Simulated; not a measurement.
# Run report: C$_{2}$HN, molecular dynamics (part 1 of 4)

System: C$_{2}$HN.
Method: RHF/def2-SVP.

It belongs to a series of runs on one base structure; here: dynamics from the highest image of the converged band. Figures and captions count atoms from 1; the log counts them from 0 in places.

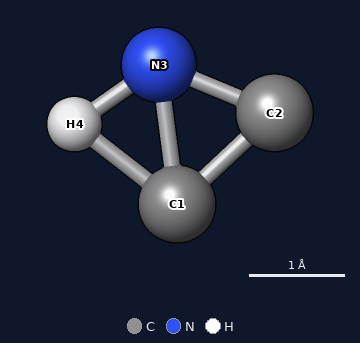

*The structure as given in the input (ball-and-stick view, seen on its broad side; atoms are numbered from 1 in the order of the input).*

### Input
```yaml
crystal:
  periodic: [false, false, false]
  atoms:
    - { symbol: C, position_ang: [-0.472867, -0.48176, 0.463811] }
    - { symbol: C, position_ang: [0.918837, -0.282337, 0.532147] }
    - { symbol: "N", position_ang: [0.313846, 0.409377, -0.413788] }
    - { symbol: H, position_ang: [-0.759806, 0.35471, -0.582159] }
basis:
  gaussian: { orbitals: def2-SVP }
hamiltonian:
  xc: hf
md:
  timestep: 0.5
  n_steps: 200
  ensemble: nve
  temperature: 300.0
  initial_velocities: maxwell_boltzmann
  seed: 9015
```

Hardware: 1 thread of Arm Neoverse N1, 24 GiB of memory available, shared host.

Launch command:
```bash
dft run input.yaml --threads 1 --pin off --max-ram 2048MiB --backend cpu --events-out ev --progress --plain --runs-dir out
```

### The program's output
```
Engine: dft, aarch64-unknown-linux-gnu
Functional definition: HF
  exchange = exact_x
  correlation = 0
553 factors; integrals over basis functions are off by at most 2.4e-4 eV
mean field evaluation 1: about -3547.4588 eV, gradient 1.6e1 eV
mean field evaluation 2: about -3547.4605 eV, gradient 1.6e1 eV
mean field evaluation 4: about -3548.3042 eV, gradient 2.7e0 eV
mean field evaluation 8: about -3548.3326 eV, gradient 6.4e-5 eV
mean field -3548.33254526 eV, -130.3988158920 hartree, gradient 2.2e-5 eV, S^2 0.000000; 0 other end points of the search recorded, 0 dependent functions left out
the calculation of the forces begins
reference -3548.33254526 eV, -130.3988158920 hartree; 10, 10 occupied and 37, 37 virtual orbitals, 553 factors
md step     0: t =     0.00 fs  T =   300.0 K  F+E_penalty+E_count = -3548.33254526 eV  E_kin = 0.077556 eV  conserved = -3548.25498926 eV  (34 SCF iters)
these checks for a lower state are left out or cut short: starts, cluster_reference, orbital_swaps, neighbouring_geometries, increment
553 factors; integrals over basis functions are off by at most 2.4e-4 eV
mean field evaluation 16: about -3548.3309 eV, gradient 2.5e-5 eV
mean field -3548.33094870 eV, -130.3987572197 hartree, gradient 2.5e-5 eV, S^2 0.000000; 0 other end points of the search recorded, 0 dependent functions left out
the calculation of the forces begins
reference -3548.33094870 eV, -130.3987572197 hartree; 10, 10 occupied and 37, 37 virtual orbitals, 553 factors
md step     1: t =     0.50 fs  T =   293.9 K  F+E_penalty+E_count = -3548.33094870 eV  E_kin = 0.075977 eV  conserved = -3548.25497196 eV  (28 SCF iters)
[... from here on the SCF iterations and repeated set-up lines of each step are left out, up to the last step ...]
md step     2: t =     1.00 fs  T =   279.3 K  F+E_penalty+E_count = -3548.32714514 eV  E_kin = 0.072214 eV  conserved = -3548.25493130 eV  (28 SCF iters)
md step     3: t =     1.50 fs  T =   258.8 K  F+E_penalty+E_count = -3548.32178067 eV  E_kin = 0.066902 eV  conserved = -3548.25487893 eV  (29 SCF iters)
md step     4: t =     2.00 fs  T =   235.4 K  F+E_penalty+E_count = -3548.31568833 eV  E_kin = 0.060861 eV  conserved = -3548.25482755 eV  (29 SCF iters)
md step     5: t =     2.50 fs  T =   212.4 K  F+E_penalty+E_count = -3548.30968583 eV  E_kin = 0.054898 eV  conserved = -3548.25478823 eV  (28 SCF iters)
md step     6: t =     3.00 fs  T =   192.0 K  F+E_penalty+E_count = -3548.30439960 eV  E_kin = 0.049631 eV  conserved = -3548.25476815 eV  (27 SCF iters)
md step     7: t =     3.50 fs  T =   175.5 K  F+E_penalty+E_count = -3548.30014850 eV  E_kin = 0.045379 eV  conserved = -3548.25476989 eV  (28 SCF iters)
md step     8: t =     4.00 fs  T =   162.9 K  F+E_penalty+E_count = -3548.29690290 eV  E_kin = 0.042112 eV  conserved = -3548.25479113 eV  (29 SCF iters)
md step     9: t =     4.50 fs  T =   152.8 K  F+E_penalty+E_count = -3548.29432367 eV  E_kin = 0.039499 eV  conserved = -3548.25482494 eV  (29 SCF iters)
md step    10: t =     5.00 fs  T =   143.2 K  F+E_penalty+E_count = -3548.29187586 eV  E_kin = 0.037015 eV  conserved = -3548.25486073 eV  (29 SCF iters)
md step    11: t =     5.50 fs  T =   132.0 K  F+E_penalty+E_count = -3548.28899931 eV  E_kin = 0.034113 eV  conserved = -3548.25488624 eV  (29 SCF iters)
md step    12: t =     6.00 fs  T =   117.6 K  F+E_penalty+E_count = -3548.28530414 eV  E_kin = 0.030414 eV  conserved = -3548.25489050 eV  (29 SCF iters)
md step    13: t =     6.50 fs  T =   100.1 K  F+E_penalty+E_count = -3548.28074139 eV  E_kin = 0.025874 eV  conserved = -3548.25486768 eV  (29 SCF iters)
md step    14: t =     7.00 fs  T =    80.7 K  F+E_penalty+E_count = -3548.27568902 eV  E_kin = 0.020868 eV  conserved = -3548.25482068 eV  (29 SCF iters)
md step    15: t =     7.50 fs  T =    62.4 K  F+E_penalty+E_count = -3548.27090083 eV  E_kin = 0.016139 eV  conserved = -3548.25476199 eV  (30 SCF iters)
md step    16: t =     8.00 fs  T =    48.7 K  F+E_penalty+E_count = -3548.26730471 eV  E_kin = 0.012594 eV  conserved = -3548.25471112 eV  (30 SCF iters)
md step    17: t =     8.50 fs  T =    42.6 K  F+E_penalty+E_count = -3548.26569802 eV  E_kin = 0.011011 eV  conserved = -3548.25468725 eV  (30 SCF iters)
md step    18: t =     9.00 fs  T =    45.5 K  F+E_penalty+E_count = -3548.26645218 eV  E_kin = 0.011751 eV  conserved = -3548.25470068 eV  (30 SCF iters)
md step    19: t =     9.50 fs  T =    56.5 K  F+E_penalty+E_count = -3548.26935656 eV  E_kin = 0.014609 eV  conserved = -3548.25474737 eV  (29 SCF iters)
md step    20: t =    10.00 fs  T =    73.0 K  F+E_penalty+E_count = -3548.27368306 eV  E_kin = 0.018873 eV  conserved = -3548.25481020 eV  (30 SCF iters)
md step    21: t =    10.50 fs  T =    91.2 K  F+E_penalty+E_count = -3548.27845178 eV  E_kin = 0.023586 eV  conserved = -3548.25486611 eV  (27 SCF iters)
md step    22: t =    11.00 fs  T =   107.9 K  F+E_penalty+E_count = -3548.28278742 eV  E_kin = 0.027891 eV  conserved = -3548.25489600 eV  (28 SCF iters)
md step    23: t =    11.50 fs  T =   121.2 K  F+E_penalty+E_count = -3548.28622036 eV  E_kin = 0.031330 eV  conserved = -3548.25489065 eV  (41 SCF iters)
md step    24: t =    12.00 fs  T =   131.4 K  F+E_penalty+E_count = -3548.28883120 eV  E_kin = 0.033978 eV  conserved = -3548.25485317 eV  (29 SCF iters)
md step    25: t =    12.50 fs  T =   140.8 K  F+E_penalty+E_count = -3548.29120703 eV  E_kin = 0.036411 eV  conserved = -3548.25479581 eV  (28 SCF iters)
md step    26: t =    13.00 fs  T =   152.8 K  F+E_penalty+E_count = -3548.29424999 eV  E_kin = 0.039515 eV  conserved = -3548.25473540 eV  (28 SCF iters)
md step    27: t =    13.50 fs  T =   171.1 K  F+E_penalty+E_count = -3548.29891017 eV  E_kin = 0.044221 eV  conserved = -3548.25468868 eV  (28 SCF iters)
md step    28: t =    14.00 fs  T =   198.2 K  F+E_penalty+E_count = -3548.30591821 eV  E_kin = 0.051250 eV  conserved = -3548.25466854 eV  (29 SCF iters)
md step    29: t =    14.50 fs  T =   235.6 K  F+E_penalty+E_count = -3548.31558007 eV  E_kin = 0.060899 eV  conserved = -3548.25468117 eV  (28 SCF iters)
md step    30: t =    15.00 fs  T =   282.2 K  F+E_penalty+E_count = -3548.32768187 eV  E_kin = 0.072958 eV  conserved = -3548.25472372 eV  (29 SCF iters)
md step    31: t =    15.50 fs  T =   335.6 K  F+E_penalty+E_count = -3548.34154191 eV  E_kin = 0.086759 eV  conserved = -3548.25478277 eV  (30 SCF iters)
md step    32: t =    16.00 fs  T =   392.2 K  F+E_penalty+E_count = -3548.35623093 eV  E_kin = 0.101396 eV  conserved = -3548.25483471 eV  (28 SCF iters)
md step    33: t =    16.50 fs  T =   449.1 K  F+E_penalty+E_count = -3548.37094634 eV  E_kin = 0.116096 eV  conserved = -3548.25485060 eV  (27 SCF iters)
md step    34: t =    17.00 fs  T =   505.4 K  F+E_penalty+E_count = -3548.38545623 eV  E_kin = 0.130649 eV  conserved = -3548.25480711 eV  (28 SCF iters)
md step    35: t =    17.50 fs  T =   563.7 K  F+E_penalty+E_count = -3548.40043951 eV  E_kin = 0.145738 eV  conserved = -3548.25470193 eV  (29 SCF iters)
md step    36: t =    18.00 fs  T =   630.2 K  F+E_penalty+E_count = -3548.41749629 eV  E_kin = 0.162932 eV  conserved = -3548.25456415 eV  (29 SCF iters)
md step    37: t =    18.50 fs  T =   712.7 K  F+E_penalty+E_count = -3548.43869025 eV  E_kin = 0.184243 eV  conserved = -3548.25444760 eV  (29 SCF iters)
md step    38: t =    19.00 fs  T =   817.5 K  F+E_penalty+E_count = -3548.46574795 eV  E_kin = 0.211346 eV  conserved = -3548.25440199 eV  (29 SCF iters)
md step    39: t =    19.50 fs  T =   947.3 K  F+E_penalty+E_count = -3548.49934811 eV  E_kin = 0.244909 eV  conserved = -3548.25443949 eV  (29 SCF iters)
md step    40: t =    20.00 fs  T =  1100.4 K  F+E_penalty+E_count = -3548.53898971 eV  E_kin = 0.284467 eV  conserved = -3548.25452256 eV  (28 SCF iters)
md step    41: t =    20.50 fs  T =  1272.7 K  F+E_penalty+E_count = -3548.58359388 eV  E_kin = 0.329006 eV  conserved = -3548.25458800 eV  (29 SCF iters)
md step    42: t =    21.00 fs  T =  1461.8 K  F+E_penalty+E_count = -3548.63248471 eV  E_kin = 0.377899 eV  conserved = -3548.25458599 eV  (29 SCF iters)
md step    43: t =    21.50 fs  T =  1669.7 K  F+E_penalty+E_count = -3548.68615536 eV  E_kin = 0.431647 eV  conserved = -3548.25450801 eV  (28 SCF iters)
md step    44: t =    22.00 fs  T =  1903.2 K  F+E_penalty+E_count = -3548.74640502 eV  E_kin = 0.492018 eV  conserved = -3548.25438690 eV  (28 SCF iters)
md step    45: t =    22.50 fs  T =  2172.2 K  F+E_penalty+E_count = -3548.81583296 eV  E_kin = 0.561555 eV  conserved = -3548.25427801 eV  (27 SCF iters)
md step    46: t =    23.00 fs  T =  2486.2 K  F+E_penalty+E_count = -3548.89697015 eV  E_kin = 0.642732 eV  conserved = -3548.25423767 eV  (28 SCF iters)
md step    47: t =    23.50 fs  T =  2851.2 K  F+E_penalty+E_count = -3548.99139257 eV  E_kin = 0.737086 eV  conserved = -3548.25430656 eV  (27 SCF iters)
md step    48: t =    24.00 fs  T =  3266.9 K  F+E_penalty+E_count = -3549.09906809 eV  E_kin = 0.844563 eV  conserved = -3548.25450519 eV  (29 SCF iters)
md step    49: t =    24.50 fs  T =  3725.8 K  F+E_penalty+E_count = -3549.21803014 eV  E_kin = 0.963194 eV  conserved = -3548.25483642 eV  (27 SCF iters)
md step    50: t =    25.00 fs  T =  4212.7 K  F+E_penalty+E_count = -3549.34434860 eV  E_kin = 1.089057 eV  conserved = -3548.25529205 eV  (27 SCF iters)
md step    51: t =    25.50 fs  T =  4705.4 K  F+E_penalty+E_count = -3549.47230221 eV  E_kin = 1.216444 eV  conserved = -3548.25585791 eV  (27 SCF iters)
md step    52: t =    26.00 fs  T =  5176.3 K  F+E_penalty+E_count = -3549.59467644 eV  E_kin = 1.338165 eV  conserved = -3548.25651123 eV  (27 SCF iters)
md step    53: t =    26.50 fs  T =  5593.4 K  F+E_penalty+E_count = -3549.70321224 eV  E_kin = 1.446004 eV  conserved = -3548.25720843 eV  (38 SCF iters)
md step    54: t =    27.00 fs  T =  5924.0 K  F+E_penalty+E_count = -3549.78934686 eV  E_kin = 1.531474 eV  conserved = -3548.25787280 eV  (27 SCF iters)
md step    55: t =    27.50 fs  T =  6138.7 K  F+E_penalty+E_count = -3549.84538193 eV  E_kin = 1.586985 eV  conserved = -3548.25839712 eV  (27 SCF iters)
md step    56: t =    28.00 fs  T =  6217.5 K  F+E_penalty+E_count = -3549.86600672 eV  E_kin = 1.607336 eV  conserved = -3548.25867086 eV  (27 SCF iters)
md step    57: t =    28.50 fs  T =  6154.9 K  F+E_penalty+E_count = -3549.84978786 eV  E_kin = 1.591167 eV  conserved = -3548.25862077 eV  (27 SCF iters)
md step    58: t =    29.00 fs  T =  5964.0 K  F+E_penalty+E_count = -3549.80006675 eV  E_kin = 1.541824 eV  conserved = -3548.25824313 eV  (27 SCF iters)
md step    59: t =    29.50 fs  T =  5675.5 K  F+E_penalty+E_count = -3549.72483507 eV  E_kin = 1.467225 eV  conserved = -3548.25761052 eV  (28 SCF iters)
md step    60: t =    30.00 fs  T =  5332.9 K  F+E_penalty+E_count = -3549.63550781 eV  E_kin = 1.378654 eV  conserved = -3548.25685370 eV  (27 SCF iters)
md step    61: t =    30.50 fs  T =  4985.0 K  F+E_penalty+E_count = -3549.54485019 eV  E_kin = 1.288718 eV  conserved = -3548.25613262 eV  (27 SCF iters)
md step    62: t =    31.00 fs  T =  4676.1 K  F+E_penalty+E_count = -3549.46448395 eV  E_kin = 1.208878 eV  conserved = -3548.25560592 eV  (29 SCF iters)
md step    63: t =    31.50 fs  T =  4436.9 K  F+E_penalty+E_count = -3549.40242828 eV  E_kin = 1.147025 eV  conserved = -3548.25540308 eV  (28 SCF iters)
md step    64: t =    32.00 fs  T =  4276.3 K  F+E_penalty+E_count = -3549.36111272 eV  E_kin = 1.105515 eV  conserved = -3548.25559766 eV  (28 SCF iters)
md step    65: t =    32.50 fs  T =  4178.2 K  F+E_penalty+E_count = -3549.33632250 eV  E_kin = 1.080151 eV  conserved = -3548.25617175 eV  (28 SCF iters)
md step    66: t =    33.00 fs  T =  4102.9 K  F+E_penalty+E_count = -3549.31765527 eV  E_kin = 1.060684 eV  conserved = -3548.25697153 eV  (27 SCF iters)
md step    67: t =    33.50 fs  T =  3997.8 K  F+E_penalty+E_count = -3549.29118035 eV  E_kin = 1.033508 eV  conserved = -3548.25767239 eV  (28 SCF iters)
md step    68: t =    34.00 fs  T =  3817.5 K  F+E_penalty+E_count = -3549.24473169 eV  E_kin = 0.986903 eV  conserved = -3548.25782850 eV  (27 SCF iters)
md step    69: t =    34.50 fs  T =  3550.0 K  F+E_penalty+E_count = -3549.17485605 eV  E_kin = 0.917745 eV  conserved = -3548.25711075 eV  (28 SCF iters)
md step    70: t =    35.00 fs  T =  3233.5 K  F+E_penalty+E_count = -3549.09161476 eV  E_kin = 0.835916 eV  conserved = -3548.25569897 eV  (27 SCF iters)
md step    71: t =    35.50 fs  T =  2944.4 K  F+E_penalty+E_count = -3549.01559658 eV  E_kin = 0.761193 eV  conserved = -3548.25440317 eV  (27 SCF iters)
md step    72: t =    36.00 fs  T =  2753.3 K  F+E_penalty+E_count = -3548.96584764 eV  E_kin = 0.711778 eV  conserved = -3548.25406958 eV  (27 SCF iters)
md step    73: t =    36.50 fs  T =  2679.4 K  F+E_penalty+E_count = -3548.94742518 eV  E_kin = 0.692675 eV  conserved = -3548.25475035 eV  (27 SCF iters)
md step    74: t =    37.00 fs  T =  2686.5 K  F+E_penalty+E_count = -3548.95023055 eV  E_kin = 0.694513 eV  conserved = -3548.25571776 eV  (26 SCF iters)
md step    75: t =    37.50 fs  T =  2719.3 K  F+E_penalty+E_count = -3548.95924746 eV  E_kin = 0.702981 eV  conserved = -3548.25626646 eV  (27 SCF iters)
md step    76: t =    38.00 fs  T =  2742.4 K  F+E_penalty+E_count = -3548.96519371 eV  E_kin = 0.708957 eV  conserved = -3548.25623663 eV  (27 SCF iters)
md step    77: t =    38.50 fs  T =  2753.2 K  F+E_penalty+E_count = -3548.96764043 eV  E_kin = 0.711762 eV  conserved = -3548.25587859 eV  (27 SCF iters)
md step    78: t =    39.00 fs  T =  2770.7 K  F+E_penalty+E_count = -3548.97178528 eV  E_kin = 0.716277 eV  conserved = -3548.25550852 eV  (27 SCF iters)
md step    79: t =    39.50 fs  T =  2817.6 K  F+E_penalty+E_count = -3548.98372620 eV  E_kin = 0.728412 eV  conserved = -3548.25531433 eV  (27 SCF iters)
md step    80: t =    40.00 fs  T =  2908.9 K  F+E_penalty+E_count = -3549.00733648 eV  E_kin = 0.751999 eV  conserved = -3548.25533786 eV  (28 SCF iters)
md step    81: t =    40.50 fs  T =  3047.2 K  F+E_penalty+E_count = -3549.04328145 eV  E_kin = 0.787750 eV  conserved = -3548.25553141 eV  (35 SCF iters)
md step    82: t =    41.00 fs  T =  3224.7 K  F+E_penalty+E_count = -3549.08946763 eV  E_kin = 0.833651 eV  conserved = -3548.25581701 eV  (28 SCF iters)
md step    83: t =    41.50 fs  T =  3427.0 K  F+E_penalty+E_count = -3549.14206405 eV  E_kin = 0.885942 eV  conserved = -3548.25612206 eV  (28 SCF iters)
md step    84: t =    42.00 fs  T =  3636.7 K  F+E_penalty+E_count = -3549.19653904 eV  E_kin = 0.940149 eV  conserved = -3548.25639051 eV  (27 SCF iters)
md step    85: t =    42.50 fs  T =  3837.0 K  F+E_penalty+E_count = -3549.24850870 eV  E_kin = 0.991930 eV  conserved = -3548.25657907 eV  (28 SCF iters)
md step    86: t =    43.00 fs  T =  4014.2 K  F+E_penalty+E_count = -3549.29441571 eV  E_kin = 1.037761 eV  conserved = -3548.25665461 eV  (27 SCF iters)
md step    87: t =    43.50 fs  T =  4160.1 K  F+E_penalty+E_count = -3549.33206808 eV  E_kin = 1.075465 eV  conserved = -3548.25660351 eV  (27 SCF iters)
md step    88: t =    44.00 fs  T =  4272.3 K  F+E_penalty+E_count = -3549.36091419 eV  E_kin = 1.104464 eV  conserved = -3548.25645037 eV  (27 SCF iters)
md step    89: t =    44.50 fs  T =  4353.8 K  F+E_penalty+E_count = -3549.38181125 eV  E_kin = 1.125549 eV  conserved = -3548.25626251 eV  (27 SCF iters)
md step    90: t =    45.00 fs  T =  4410.2 K  F+E_penalty+E_count = -3549.39623121 eV  E_kin = 1.140114 eV  conserved = -3548.25611757 eV  (29 SCF iters)
md step    91: t =    45.50 fs  T =  4445.6 K  F+E_penalty+E_count = -3549.40532238 eV  E_kin = 1.149274 eV  conserved = -3548.25604862 eV  (29 SCF iters)
md step    92: t =    46.00 fs  T =  4462.0 K  F+E_penalty+E_count = -3549.40952305 eV  E_kin = 1.153504 eV  conserved = -3548.25601933 eV  (29 SCF iters)
md step    93: t =    46.50 fs  T =  4460.3 K  F+E_penalty+E_count = -3549.40904336 eV  E_kin = 1.153086 eV  conserved = -3548.25595742 eV  (29 SCF iters)
md step    94: t =    47.00 fs  T =  4444.4 K  F+E_penalty+E_count = -3549.40478316 eV  E_kin = 1.148969 eV  conserved = -3548.25581423 eV  (29 SCF iters)
md step    95: t =    47.50 fs  T =  4422.5 K  F+E_penalty+E_count = -3549.39890481 eV  E_kin = 1.143306 eV  conserved = -3548.25559832 eV  (29 SCF iters)
md step    96: t =    48.00 fs  T =  4406.8 K  F+E_penalty+E_count = -3549.39461298 eV  E_kin = 1.139248 eV  conserved = -3548.25536466 eV  (29 SCF iters)
md step    97: t =    48.50 fs  T =  4410.1 K  F+E_penalty+E_count = -3549.39527667 eV  E_kin = 1.140092 eV  conserved = -3548.25518494 eV  (27 SCF iters)
md step    98: t =    49.00 fs  T =  4441.5 K  F+E_penalty+E_count = -3549.40333224 eV  E_kin = 1.148215 eV  conserved = -3548.25511766 eV  (27 SCF iters)
md step    99: t =    49.50 fs  T =  4503.3 K  F+E_penalty+E_count = -3549.41938888 eV  E_kin = 1.164195 eV  conserved = -3548.25519414 eV  (28 SCF iters)
md step   100: t =    50.00 fs  T =  4589.0 K  F+E_penalty+E_count = -3549.44177373 eV  E_kin = 1.186361 eV  conserved = -3548.25541303 eV  (27 SCF iters)
md step   101: t =    50.50 fs  T =  4683.9 K  F+E_penalty+E_count = -3549.46661560 eV  E_kin = 1.210877 eV  conserved = -3548.25573845 eV  (28 SCF iters)
md step   102: t =    51.00 fs  T =  4767.1 K  F+E_penalty+E_count = -3549.48848508 eV  E_kin = 1.232381 eV  conserved = -3548.25610439 eV  (27 SCF iters)
md step   103: t =    51.50 fs  T =  4816.2 K  F+E_penalty+E_count = -3549.50150774 eV  E_kin = 1.245078 eV  conserved = -3548.25642999 eV  (28 SCF iters)
md step   104: t =    52.00 fs  T =  4812.1 K  F+E_penalty+E_count = -3549.50067932 eV  E_kin = 1.244027 eV  conserved = -3548.25665276 eV  (27 SCF iters)
md step   105: t =    52.50 fs  T =  4742.7 K  F+E_penalty+E_count = -3549.48285174 eV  E_kin = 1.226082 eV  conserved = -3548.25676941 eV  (27 SCF iters)
md step   106: t =    53.00 fs  T =  4602.8 K  F+E_penalty+E_count = -3549.44677463 eV  E_kin = 1.189923 eV  conserved = -3548.25685171 eV  (28 SCF iters)
md step   107: t =    53.50 fs  T =  4390.4 K  F+E_penalty+E_count = -3549.39200591 eV  E_kin = 1.135008 eV  conserved = -3548.25699741 eV  (36 SCF iters)
md step   108: t =    54.00 fs  T =  4101.1 K  F+E_penalty+E_count = -3549.31745626 eV  E_kin = 1.060225 eV  conserved = -3548.25723117 eV  (28 SCF iters)
md step   109: t =    54.50 fs  T =  3727.3 K  F+E_penalty+E_count = -3549.22102814 eV  E_kin = 0.963591 eV  conserved = -3548.25743704 eV  (28 SCF iters)
```

Cost: the run behind this (4 atoms in its input) took 1.7 min of wall time on one thread of Arm Neoverse N1. The machine was shared with other jobs. The program was a development build.
